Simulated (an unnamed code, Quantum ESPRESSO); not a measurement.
# puckered GeS, 1 layer: the energy at a withheld member of a series

How the rows were computed: Quantum ESPRESSO 7.5, PBE, GBRV ultrasoft. Cell and atoms are first relaxed; each strained cell is then held and the atoms relax in it. A periodic run with 15 Å of vacuum in the starting cell gives the vacuum levels, and bands follow along a path. The series steps biaxial strain. Energies count from the lowest.

```tsv
biaxial strain	energy (eV)
-4 %	0.0915
-3 %	0.0499
-2 %	0.0217
-1 %	0.0056
0 %	0.0000
1 %	0.0040
2 %	0.0163
4 %	0.0618
```

One more run was made and is withheld. What is the energy at 3 %?

**Worked estimate.** The rows at 2 % and 4 % give a slope of (0.0618 − (0.0163))/(4 − (2)) = 0.02275, so a straight line gives 0.0391 eV. A parabola through these and the row at 1 % gives 0.0356 eV.

**Check.** 0.0358 eV. The line misses by +0.0033 and the parabola by −0.0002 eV. The parabola does better.

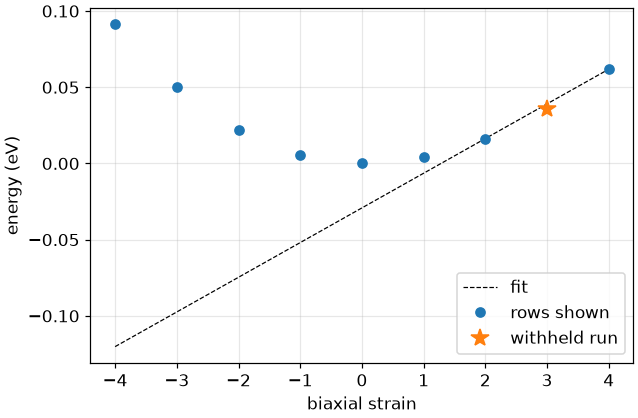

The rows shown, the fit and the withheld run.

Caveats: Semilocal gaps are too small; the 1×1 cell can't ripple over many cells under compression as a free sheet would. No spin-orbit coupling.

Measured cost of this study's runs, whether or not they are used above (PBE, GeS, 4 atoms), all on 4 MPI ranks of Arm Neoverse V1, shared host:

| program | run | k-mesh | cutoff | runs | wall time |
| --- | --- | --- | --- | --- | --- |
| Quantum ESPRESSO's pw.x | relaxation of atoms | 8×8×1 | 50 Ry | 9 | 49 s to 8.7 min each |
| Quantum ESPRESSO's pw.x | SCF | 8×8×1 | 40 Ry | 9 | 34 to 39 s each |
| Quantum ESPRESSO's pp.x | post-processing | – | – | 9 | 1 to 1.1 s each |
| Quantum ESPRESSO's pw.x | bands at fixed density | – | 40 Ry | 9 | 38 to 41 s each |

Each time is that of one step. Some steps read the files of earlier runs, which need not all be listed here.

[Logs are printed without paths, hosts, clocks, repeated set-up lines and the standing remarks that a program may print on its own settings, such as how far it seeks lower states.]
